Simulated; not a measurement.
# FH3N2Si (SMILES N=[Si](N)F): what the fields show

Input file:

```
basis:
  gaussian: {orbitals: def2-TZVPD}
crystal:
  periodic: [false, false, false]
  atoms:
    - {symbol: F, position_ang: [-1.052502, 1.926424, 0.813667]}
    - {symbol: "N", position_ang: [-0.840046, 0.433471, -1.316151]}
    - {symbol: N, position_ang: [0.280259, -0.662238, 1.082451]}
    - {symbol: Si, position_ang: [-0.473373, 0.498732, 0.321769]}
    - {symbol: H, position_ang: [-1.322135, 1.173382, -1.807937]}
    - {symbol: H, position_ang: [-0.589113, -0.362205, -1.888049]}
    - {symbol: H, position_ang: [0.521451, -0.667506, 2.065879]}
total_charge: 0
hamiltonian: {xc: pbe0}
output: {forces: true, orbitals: {seedname: orbitals}}
```

Launched as:

```sh
dft run input.yaml --threads 1 --pin off --max-ram 2610MiB --events-out events.jsonl --progress --plain --runs-dir runs
```

Geometry: PBE0-D3(BJ)/def2-SVP.

All numbers below come from isolated molecule in a Gaussian basis; Kohn-Sham density functional theory, functional PBE0.

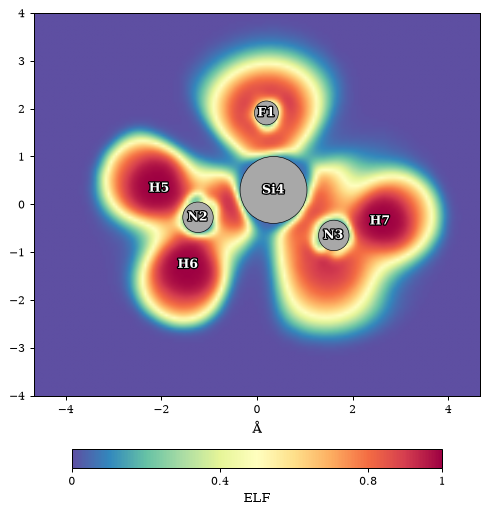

Figure 1. ELF on the molecular plane. Grey discs cover the atomic cores.

Question: What does the map show?

Answer:
- Atoms in the plane: F, N, Si and H.
- Si–N (1.58 Å): the ELF peaks at about 0.85 between the atoms: a short, strongly polar bond.
- Si–F (1.62 Å): the ELF peaks at about 0.85 in the valence shell of F, 0.6 Å from its nucleus, and is about 0.55 at the midpoint.
- N–H (1.01 Å): the ELF climbs to about 1 towards the hydrogen, as it does in any bond to H: an ordinary covalent bond to hydrogen.
- Si–N (1.68 Å): the ELF peaks at about 0.90 between the atoms (a shared but strongly polarised pair).
- The ELF also peaks beside N3 and F1, away from the bonds: lone-pair regions.

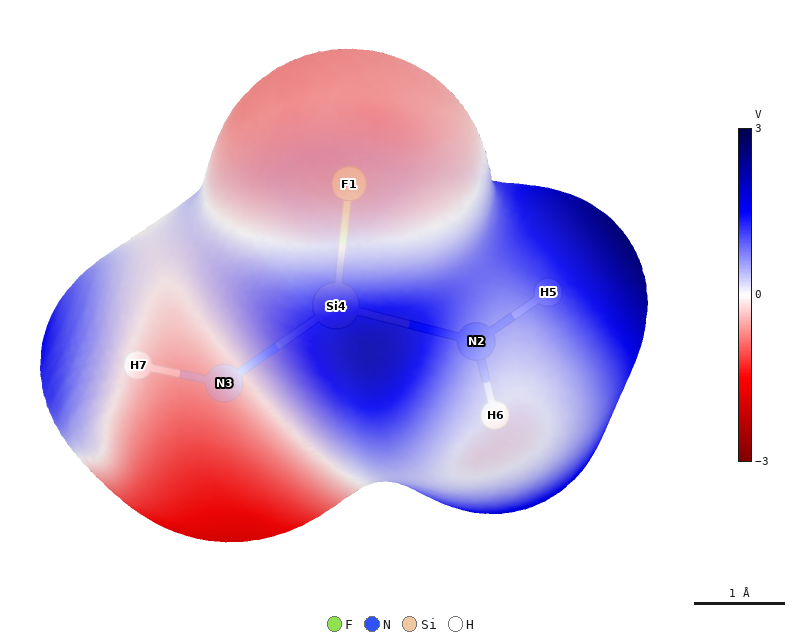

Figure 2. The molecular electrostatic potential painted on the density surface at 0.002 e/bohr³, seen at a tilt; red is negative and blue positive.

Question: Describe the electrostatic potential map.

Answer: The most negative region (about −1.9 V) lies over N3, the most positive (about +2.5 V) over H5. N3 is a likely acceptor of a hydrogen bond.

Question: What dipole moment does the calculation give?

Answer: Its dipole moment is 2.64 D.

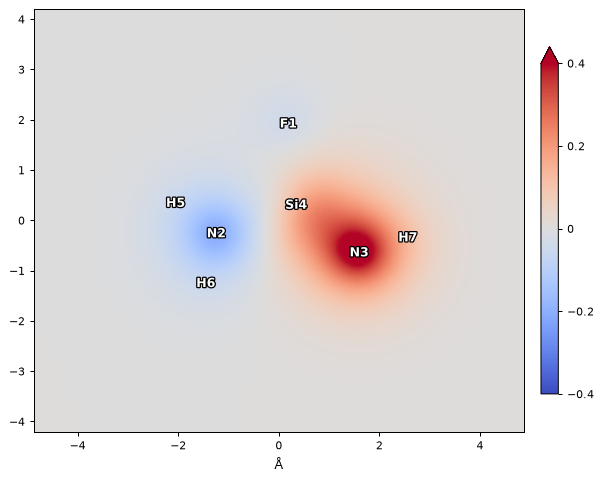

Figure 3. One frontier orbital on a plane 0.8 Å above the molecular plane (values in Å⁻³ᐟ²; the overall sign is arbitrary).

Question: Which orbital is it: HOMO or LUMO?

Answer: The HOMO, at −7.24 eV. By Hirshfeld shares it lies mainly on N3 (about 60 %), Si4 (about 20 %) and N2 (about 10 %); it changes sign across the molecular plane (π type); π-bonding across N3–Si4; π-antibonding (a node) across N2–Si4.

The run behind this (7 atoms in its input) took 6.9 s of wall time on one thread of Intel Xeon Platinum 8259CL (Skylake/Cascade Lake). The host was shared, and the program was a development build.
